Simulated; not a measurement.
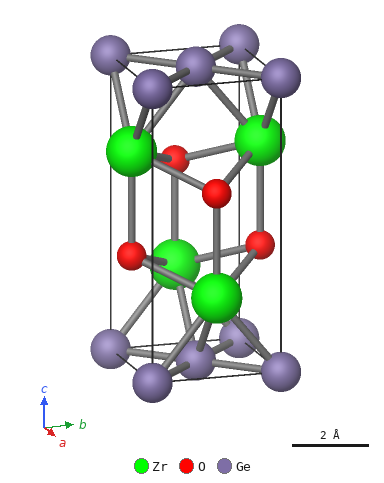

An orthographic ball-and-stick view of the structure, slightly off an axis. Atoms at the boundary of the simulation cell (the box) are drawn once for each face, edge or corner they touch.

```yaml
crystal:
  lattice:
    - [3.57062, 0.00000, 0.00000]
    - [0.00000, 3.57062, 0.00000]
    - [0.00000, 0.00000, 8.04404]
  atoms:
    - { symbol: Zr, position: [0.00000, 0.50000, 0.27000] }
    - { symbol: Zr, position: [0.50000, 0.00000, 0.73000] }
    - { symbol: O, position: [0.00000, 0.50000, 0.62500] }
    - { symbol: O, position: [0.50000, 0.00000, 0.37500] }
    - { symbol: Ge, position: [0.00000, 0.00000, 0.00000] }
    - { symbol: Ge, position: [0.50000, 0.50000, 0.00000] }
```

Level of theory and settings: DFT, PAW plane waves, HSE06, an energy cutoff of 420 eV, Brillouin-zone sampling on a 3×3×1 mesh, Gaussian smearing of 0.074 eV, no spin polarisation. The pressure of the cell is -19 GPa.

Q: What are the atomic charges by Bader's partition?

A: Zr +2.05 e; Ge -0.68 e; O -1.37 e.

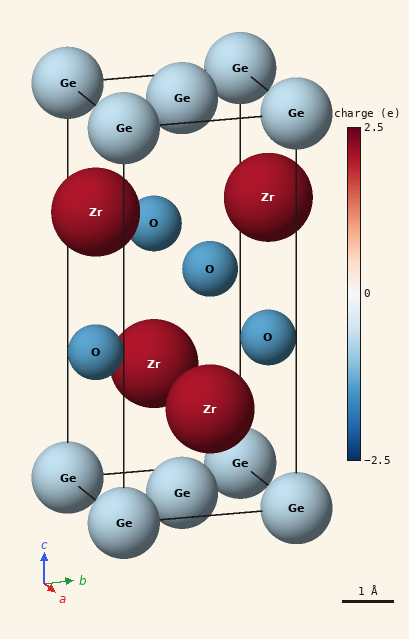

The atoms coloured by those charges.

The picture shows a generated cell, made by putting these elements into a known structure type (the compound may or may not exist in this form); the geometry isn't optimised. It went into a calculation with the program.

At this level of theory the cell isn't at rest (stretched, at -19 GPa and forces up to 2.8 eV/Å), so its distances can differ from those at equilibrium, the more so the softer the solid.

Timing: the run behind this (6 atoms in its input) took 44 s (wall time) on 2 threads (processor not recorded). The program was a development build.
